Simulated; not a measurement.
# Zone-centre vibrations of HfO₂

HfO₂ (space group P3̄m1, No. 164), a = 3.207 Å and c = 5.057 Å. The modes were computed with PBEsol by linear response (a plane-wave cutoff of 1143 eV and 9 × 9 × 4 k-points). Each line is drawn with a width of 8 cm⁻¹, chosen for the plot; the lines are those of transverse modes, and the longitudinal ones of polar modes lie higher.

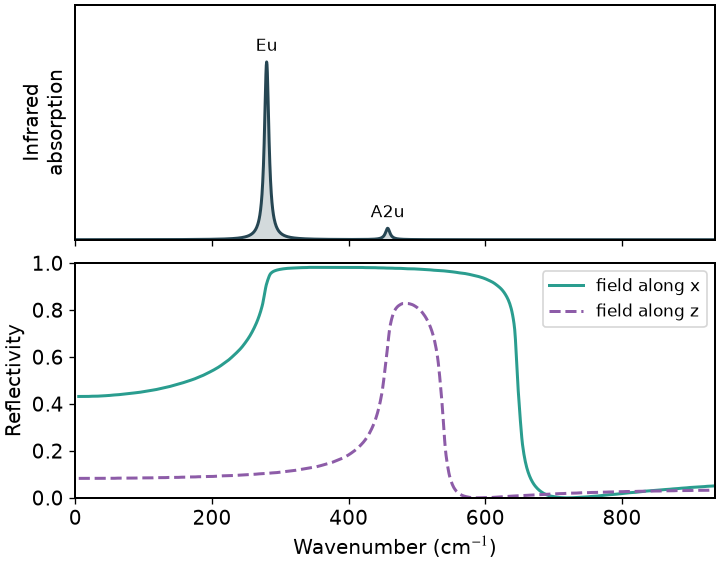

The primitive cell has three atoms, so there are 6 optical modes at the zone centre; they fall on four frequencies. The strongest infrared line is the Eu one at 280.0 cm⁻¹. With the field along x more than 80 % of the light is reflected from about 270 to 640 cm⁻¹: the reststrahlen band. The reflectivity treats each mode as an oscillator whose damping is assumed to be 2 % of its frequency.

The structure was drawn up for calculations; no measured crystal of this kind stands behind it.

Measured cost: 39 s on 4 threads of Arm Neoverse V2, shared host (DFPT phonons, PBEsol, HfO2, 3 atoms, k-mesh 9×9×4, cutoff 1142.9 eV).
